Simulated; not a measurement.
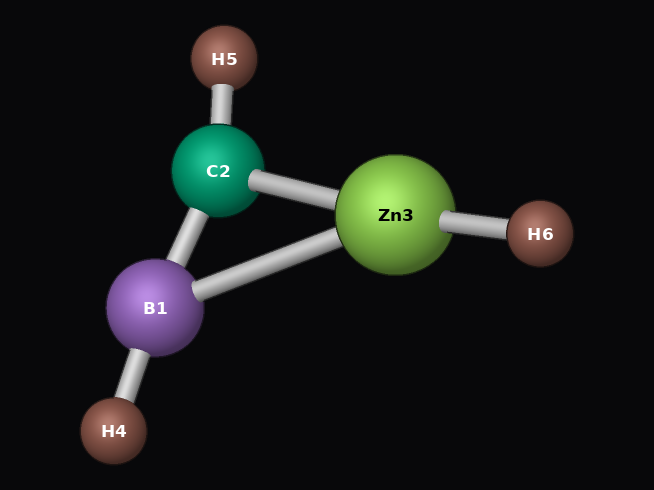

The questions are on Mulliken charges. The computed structure is the end point of a PBE0-D4/def2-TZVP optimisation. No frequency run is at hand to confirm it as a minimum. Properties computed with RKS PBE0-D4/def2-TZVP.

List the Mulliken charges.

| atom | value (e) |
| --- | --- |
| B1 | −0.36 |
| C2 | −0.07 |
| Zn3 | 0.23 |
| H4 | 0.07 |
| H5 | 0.18 |
| H6 | −0.04 |

Mulliken values depend strongly on the basis set and can even reverse the polarity of a bond.

Time and hardware: the PBE0-D4/def2-TZVP relaxation behind this (6 atoms in its input) took 29 s of wall time on 2 threads of Arm Neoverse V2. The host was shared, so the time is rough. The program was a development build.
